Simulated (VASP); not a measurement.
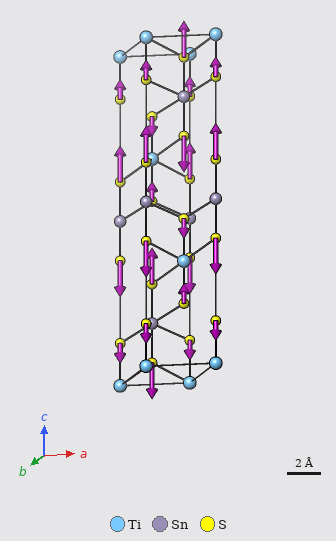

This is a relaxation of solid TiSnS4 (a generated structure, set up in R-3m). The starting structure is drawn; purple arrows show the displacements (the part carried along by the change of the cell is left out), magnified 3 times.

The picture is a ball-and-stick view of the conventional cell (3 times the calculation's cell), seen from a free direction. Lengths and directions refer to the drawn axes.

The run lets cell and atoms move.

Computed with Kohn-Sham DFT of a periodic cell, PBE, VASP PAW PBE potentials, recommended (VASP 6.6.1).

Input
```
  PREC = Normal
  ENCUT = 520
  EDIFF = 1E-4
  ISMEAR = 0
  SIGMA = 0.15
  LREAL = F
  LASPH = T
  NELM = 60
  ALGO = Fast
  ISIF = 3
  LWAVE = F
  LCHARG = F
  GGA = PE
  IBRION = 2
  NSW = 24
  EDIFFG = -0.08
```

Run as
```bash
cat potpaw_PBE.64/Ti_sv/POTCAR potpaw_PBE.64/Sn_d/POTCAR potpaw_PBE.64/S/POTCAR > POTCAR
mpirun -np 1 vasp_std > vasp.out
```

Which element moves most?

Answer. Sulfur: up to 0.78 Å, against 0.00 Å for tin.

Describe the change and its energy.

Answer. The largest moves relative to the cell, 0.78 Å, are those of S atoms. Sn and Ti stay in place. Cell: a = b 4.278 → 4.342 Å (+1.5 %), c 20.953 → 22.636 Å (+8.0 %). Volume +11.3 %. Some distances before and after: S–Sn 2.511 → 3.494 Å, S–S 2.931 → 3.597 Å, S–S 3.155 → 2.568 Å, S–Sn 2.593 → 2.819 Å. Near contacts open, among them: S–Sn (2.51 → 3.49 Å). Bond angles that change, for instance: Ti–S–Ti 107.2° → 118.8°, S–Sn–S 68.8° → 79.3°, S–Sn–S 111.2° → 100.7°. The space group stays R-3m (No. 166). After 23 geometry steps the energy has fallen by 327 meV per atom. The largest force component goes from 1.9 to 0.079 eV/Å. The pressure goes from 9.20 to −0.07 GPa. The volume changes by over a tenth within one run on a fixed set of plane waves, so the end point should be relaxed again from the new cell.

Run time: the PBE cell relaxation behind this (6 atoms in its input) took 19 min of wall time on one MPI rank of Intel Xeon Platinum 8259CL (Skylake/Cascade Lake). The host was shared with other jobs, which can slow a run.
